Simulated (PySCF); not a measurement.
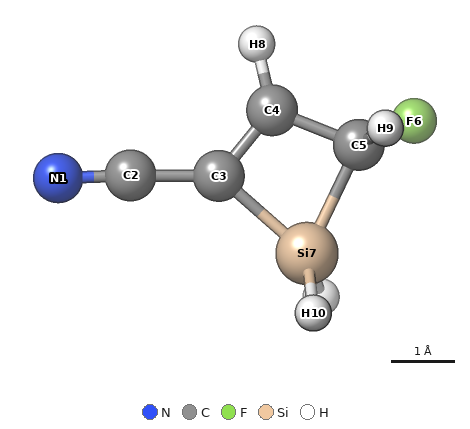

Figure 1. The structure (ball-and-stick view, seen on its broad side; atoms are numbered from 1 in the order of the input). Bond lengths as drawn: C–C 1.36 to 1.51 Å, C–F 1.37 Å, C–H 1.10 to 1.11 Å, C–N 1.16 Å, C–Si 1.88 to 1.93 Å and H–Si 1.49 Å.

# Core-level calculation of C₄H₄FNSi

System: C₄H₄FNSi.
Method: delta-SCF UKS PBE0, pcX-2 on the ionised atom, pcseg-1 elsewhere, spin-free X2C (PySCF 2.14.0).

Figures and captions count atoms from 1; the log counts them from 0 in places.

What the program printed
```
ground state, core basis on atom 0 (N), 153 functions
  cycle   1  E = -598.99315892  |g| = 5.39e-01
  cycle   2  E = -598.80613954  |g| = 1.08e+00
  cycle   3  E = -599.05182327  |g| = 1.66e-01
  cycle   4  E = -599.05696748  |g| = 6.56e-02
  cycle   5  E = -599.05776515  |g| = 1.54e-02
  cycle   6  E = -599.05781692  |g| = 5.23e-03
  cycle   7  E = -599.05782363  |g| = 1.94e-03
  cycle   8  E = -599.05782542  |g| = 3.05e-04
  E(ground) = -599.05809220 Eh
hole in N 1s of atom 0
  cycle   1  E = -583.48129694  |g| = 1.85e+00
  cycle   2  E = -581.16264816  |g| = 2.57e+00
[... 114 cycles left out ...]
  cycle   1  E = -594.82933810  |g| = 1.22e+00
  cycle   2  E = -594.75264323  |g| = 1.04e+00
  cycle   3  E = -595.10022865  |g| = 3.53e-01
  cycle   4  E = -595.14474338  |g| = 1.99e-01
  cycle   5  E = -595.15941654  |g| = 7.48e-02
  cycle   6  E = -595.16191729  |g| = 2.29e-02
  cycle   7  E = -595.16216913  |g| = 4.67e-03
  cycle   8  E = -595.16218135  |g| = 1.81e-03
  cycle   9  E = -595.16218315  |g| = 7.14e-04
  cycle  10  E = -595.16218335  |g| = 3.80e-04
  E(ion) = -595.16256096 Eh   <S^2> = 0.7546   hole on atom = 1.002   binding energy = 107.493 eV
  2p3/2 = 107.258 eV   2p1/2 = 107.874 eV
```

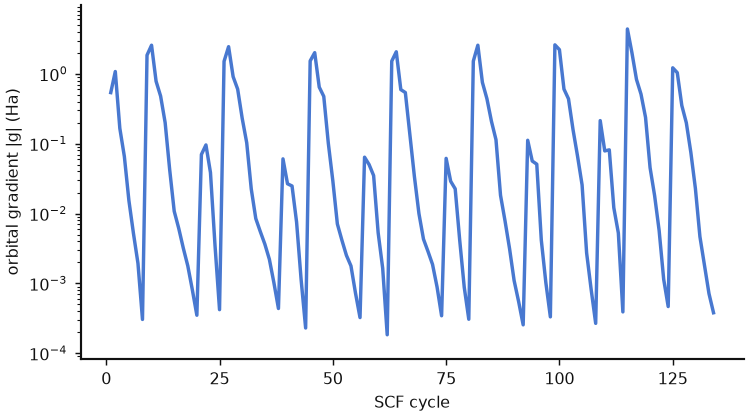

Figure 2. Convergence of the self-consistent field: orbital gradient |g| against the SCF cycle. All cycles printed in the log are drawn one after another.

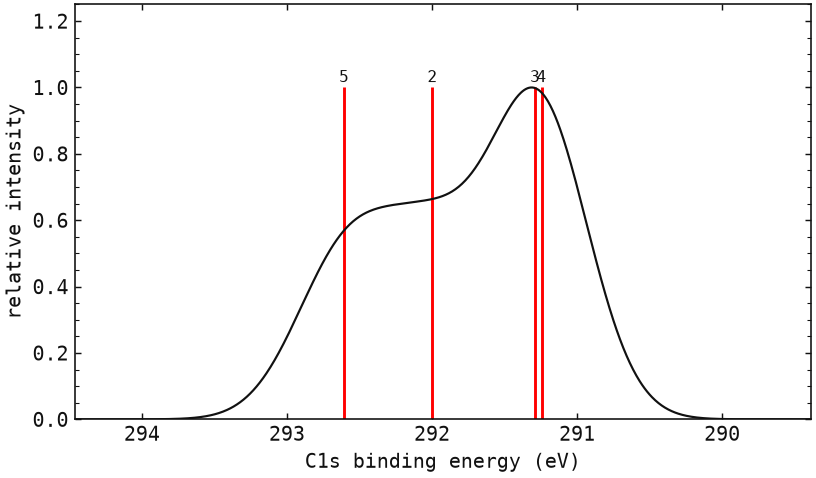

Figure 3. C1s binding energies by ΔSCF of the atoms computed, labelled by atom number, with a Gaussian envelope of 0.8 eV full width. They run from 291.24 eV (atom 4) to 292.61 eV (atom 5).

This output came from the following input.

Input file
```
{"job": {"kind": "xps", "xc": "PBE0"}, "charge": 0, "multiplicity": 1}
N      3.379042    -0.692101     0.571655
C      2.263290    -0.430392     0.386491
C      0.891450    -0.168035     0.154809
C      0.247201     1.025029     0.127229
C     -1.169395     0.751061    -0.306346
F     -2.121822     1.267588     0.533125
Si    -0.701066    -1.118724    -0.168098
H      0.660795     2.016954     0.352593
H     -1.364667     1.123358    -1.328851
H     -0.780559    -2.002411    -1.367789
H     -1.266122    -1.798388     1.029026
```

The first line tells a small driver script what to run in PySCF; the rest is the geometry in Å.

Command:
```bash
OMP_NUM_THREADS=1 python <driver script> task.json out
```

Summary

```json
{"quantity": "outcome", "value": "converged"}
{"quantity": "hardware", "value": "1 CPU thread, shared host"}
{"quantity": "wall time", "value": "74 s"}
{"quantity": "peak memory", "value": "0.67 GiB"}
```

Hardware used: one thread of Arm Neoverse V1. The machine was shared with other jobs.
